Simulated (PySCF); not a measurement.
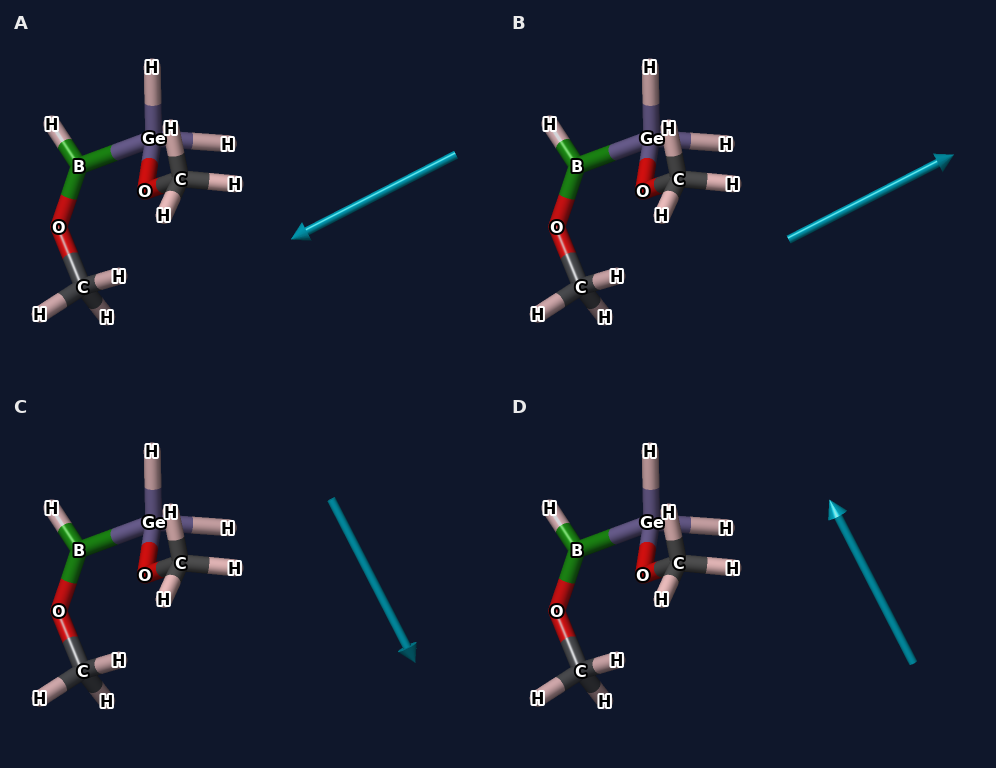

The same molecule four times, each with an arrow. The geometry was computed by an optimisation with GFN2-xTB. No frequency run is at hand to confirm it as a minimum. Level of theory: CAM-B3LYP/def2-SVPD, gas phase (PySCF 2.14.0).

Which arrow points along the dipole moment, from the negative to the positive end?

C. The dipole moment is 1.02 D.

The geometry is semi-empirical. Around B, Ge such bond lengths and angles can be off by a tenth of an ångström or more and by several degrees, and values that hang on the shape move with them.

Run time: the TDDFT CAM-B3LYP/def2-SVPD run behind this (15 atoms in its input) took 89 s of wall time on one thread of Arm Neoverse N1, with a peak memory of 1.1 GiB. The host was shared with other jobs, which can slow a run.
